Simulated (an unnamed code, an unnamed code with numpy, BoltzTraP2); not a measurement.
# MgPbSe2 (invented, CuAu-ordered zincblende type): |S| of electrons against n = N_ionised, fitted and tested on a withheld row

System: MgPbSe2 (invented, CuAu-ordered zincblende type), 1 Mg, 1 Pb and 2 Se in the cell, space group P-4m2. Cell as run: a = 4.379, b = 4.379, c = 6.466 Å, angles 90.0, 90.0, 90.0°, 4 atoms. From the study “MgPbSe2 (invented, CuAu-ordered zincblende type): polar coupling, polarons and model mobilities”.

Method: DFT LDA, scalar-relativistic, plane waves, PAW (unnamed code). Settings shared by all rows: cutoff 420 eV. The relaxation-time mobilities include in-scattering, computed again from the inputs after a first pass without it. The continuum model cannot tell whether a carrier traps itself on a few atoms, as holes do in many halides and oxides. Two models stand side by side: the polaron model dresses the carrier and counts polar modes alone, while the relaxation-time model keeps the bare mass and adds acoustic and impurity scattering, so their mobilities need not agree. Hellwarth's formula also reads low where kT is well under the phonon energy, by about 3kT/2ħω. These are closed-form models on parabolic, isotropic bands, good for trends.

Parabolic valleys; elastic rates added, polar scattering with in-scattering (Rode's ladder).

Computed values, one withheld:

```csv
n = N_ionised (cm⁻³),|S| of electrons (μV/K)
1.000e15,1036
1.000e16,?
1.000e17,646
1.000e18,464
1.000e19,279
1.000e20,112
```

Choose a law, fit it, and give the withheld |S| of electrons (n = N_ionised = 1.000e16 cm⁻³).

**Law.** For a non-degenerate semiconductor the Seebeck coefficient moves by (k/e) ln 10 = 198 μV/K for each decade of carriers, a straight line in log10 n. Only rows with |S| over 200 μV/K (a picked bound, near the onset of degeneracy) and past any maximum of |S| are used. In symbols, S = c0 + c1 log10 n, with |S| of electrons in μV/K.

**Fit.** Least squares on 4 rows: the means are 17.25 for log10 n and 606.25 for the value; the sums about the means are Sxx = 8.75 and Sxy = -1656.25. So c1 = Sxy/Sxx = -189.29 and c0 = 606.25 − c1 × 17.25 = 3871.43.

```csv
n = N_ionised (cm⁻³),log10 n,computed,fit,computed − fit
1.000e15,15,1036,1032.1,3.9
1.000e17,17,646,653.5,-7.5
1.000e18,18,464,464.2,-0.2
1.000e19,19,279,274.9,4.1
```

The slope is -189 μV/K a decade, 95 % of the non-degenerate 198.

**Prediction.** At n = N_ionised = 1.000e16 cm⁻³, log10 n = 16, so the law predicts 842.8 μV/K. The computed value is 839 μV/K, 3.8 below the prediction (0.4 % of it). The row lies between fitted rows, so this is an interpolation. The miss is about equal to the rms residual of the fit, 4.7.

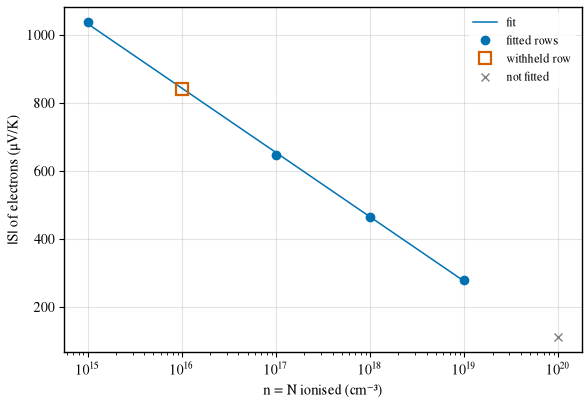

The rows, the fitted law and the withheld row.

Wall times in the study that this comes from, which may hold more runs than are used here (LDA, MgPbSe2, 4 atoms), all on 2 threads of Intel Xeon Platinum 8259CL at 2.50GHz (Skylake/Cascade Lake), shared host:

| program | run | k-mesh | cutoff | dense mesh | runs | wall time |
| --- | --- | --- | --- | --- | --- | --- |
| unnamed code | SCF | 4×4×4 | 420 eV | – | 1 | 2.9 s |
| unnamed code | cell relaxation | 6×6×4 | 420 eV | – | 3 | 15 to 24 s each |
| unnamed code | SCF | 6×6×4 | 420 eV | – | 2 | 13 to 15 s each |
| unnamed code | SCF, dense-mesh levels and bands, from a saved state | 6×6×4 | 420 eV | 14×14×10 | 1 | 36 s |
| unnamed code | SCF and states at listed k-points, from a saved state | 6×6×4 | 420 eV | – | 3 | 6.5 to 37 s each |
| BoltzTraP2 | BoltzTraP2 interpolation and integration | – | – | 14×14×10 | 1 | 5.4 s |
| unnamed code | relaxation of atoms and states at listed k-points | 6×6×4 | 420 eV | – | 6 | 15 to 34 s each |
| unnamed code | DFPT phonons | 6×6×4 | 420 eV | – | 1 | 2.8 min |

[Launcher and loader lines and one remark on files are left out of these logs.]

[Logs are printed without paths, hosts, clocks, repeated set-up lines and the standing remarks that a program may print on its own settings, such as how far it seeks lower states.]

[Hosts, paths, dates, database ids (printed as entryN), source tags and the programs' standing remarks are cut or masked in the printed files.]
